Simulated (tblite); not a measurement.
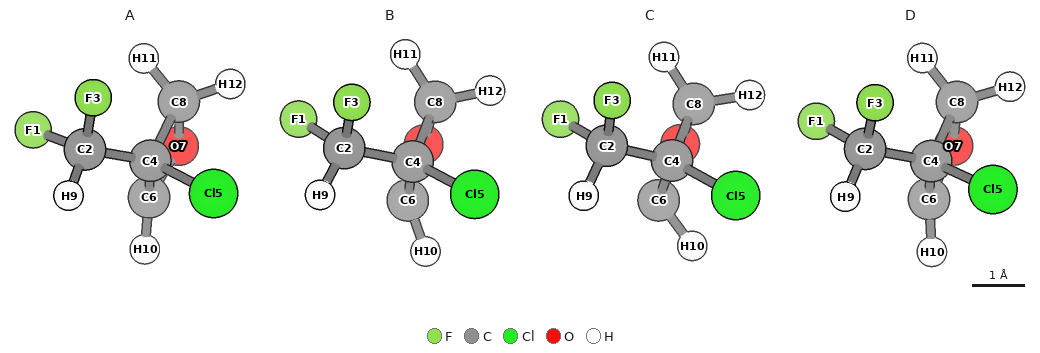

4 geometries from one relaxation of C4H4ClF2O (multiplicity 2), in shuffled order. A ball-and-stick model, seen from a free direction.

These are results of GFN2-xTB geometry optimisation, gas phase in tblite 0.8.0, not measurements. 

Question: Order the frames from highest to lowest energy.

Answer: C, B, D, A. They are steps 0, 8, 19, 64, at +0.633 eV, +0.125 eV, +0.026 eV relative to the last. The largest move after the best rigid fit is that of H10, 0.63 Å. Largest moves by element: H 0.63 Å, O 0.37 Å, F 0.29 Å, C 0.21 Å, Cl 0.17 Å. Some distances before and after: C4–Cl5 1.757 → 1.869 Å, C4–C6 1.522 → 1.455 Å, O7–C8 1.392 → 1.436 Å, C4–C8 1.495 → 1.536 Å. Among the angles between lasting bonds that change: C4–C6–H10 109.3° → 137.2°, C2–C4–C6 111.2° → 121.2°, C2–C4–Cl5 112.9° → 104.1°. The energy falls by 0.633 eV in 64 geometry steps.

Run time: the GFN2-xTB geometry optimisation behind this (12 atoms in its input) took 0.39 s of wall time on one thread of Arm Neoverse V1, with a peak memory of 0.17 GiB. The host was shared with other jobs, which can slow a run.
